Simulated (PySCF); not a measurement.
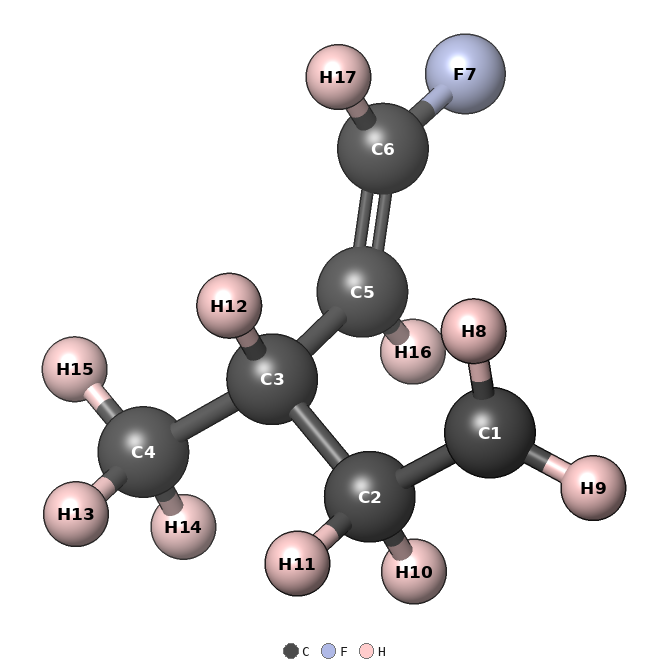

The species is neutral and a spin doublet. The computed structure is the end point of a GFN2-xTB optimisation. No frequency run is at hand to confirm it as a minimum. Method: UKS B3LYP, pcH-1 on C F H, non-relativistic (PySCF 2.14.0). Fermi-contact and spin-dipolar terms alone, no spin-orbit part.

Which nucleus has the largest dipolar (anisotropic) hyperfine coupling?

13C at C1: principal values −82.3, −81.5, 163.8 MHz.

List the isotropic and dipolar parts for the nuclei with the largest dipolar parts, one of each equivalent set.

```
atom  isotope  a_iso (MHz)   dipolar part (MHz)
  C1      13C         89.8  −82.3, −81.5, 163.8
  H8       1H        −63.6    −39.7, −0.3, 40.0
  H9       1H        −64.7    −39.8, −0.1, 39.9
 H10       1H         32.5      −5.1, −4.3, 9.4
 H11       1H        152.6      −6.1, −3.1, 9.3
 H12       1H         −2.0      −3.2, −2.7, 5.9
  C3      13C         25.1      −2.7, −2.3, 5.0
 H16       1H         −0.1      −2.0, −1.9, 4.0
```

Cost: the PySCF run behind this (17 atoms in its input) took 71 s of wall time on one thread of Arm Neoverse V1, with a peak memory of 1 GiB. The host was shared with other jobs, which can slow a run.
